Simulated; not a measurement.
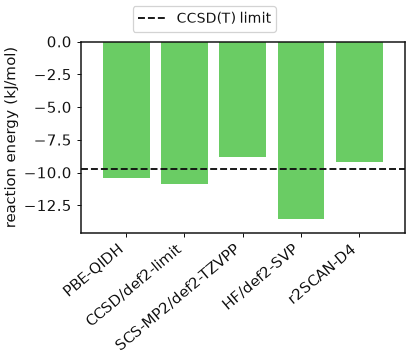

Electronic reaction energy of GeSiH₄Cl₂ (Cl[SiH](Cl)[GeH3]) + CH₆FNSi (FCN[SiH3]) → GeSiH₅Cl (Cl[SiH2][GeH3]) + CH₅ClFNSi (FCN[SiH2]Cl) (SMILES in brackets) at several levels (functionals in def2-TZVPP unless a basis is named), isolated molecules at PBE0-D4 triple-zeta geometries, minima by their frequencies, no zero-point or thermal terms. The line is frozen-core CCSD(T) at the basis limit (MP2 extrapolated from triple and quadruple zeta, plus CCSD(T) less MP2 in a smaller set). PBE-QIDH holds a correlation term that converges slowly with the basis, so part of the distance to the limit is basis error. No dispersion term is added to PBE-QIDH. The distance of SCS-MP2/def2-TZVPP and HF/def2-SVP to the limit includes basis error.

Q: What do zero-point energy and temperature add?

A: Zero-point change 0.9 kJ/mol; at 298.15 K and 1 bar the CCSD(T) limit plus thermal terms gives an enthalpy of reaction of −9.2 and a free energy of −10.6 kJ/mol (harmonic PBE0-D4 modes, ideal gas).

Q: Give the values.

A:
| level | kJ/mol | less CCSD(T) limit |
| --- | --- | --- |
| PBE-QIDH | −10.4 | −0.7 |
| CCSD/def2-limit | −10.9 | −1.1 |
| SCS-MP2/def2-TZVPP | −8.8 | 0.9 |
| HF/def2-SVP | −13.6 | −3.8 |
| r2SCAN-D4 | −9.2 | 0.5 |
| CCSD(T) limit | −9.7 | 0.0 |

Note: no scalar relativity up to krypton; outer-core shells are correlated without core-valence functions, which makes the correlated values less sure; one conformer of each flexible molecule.
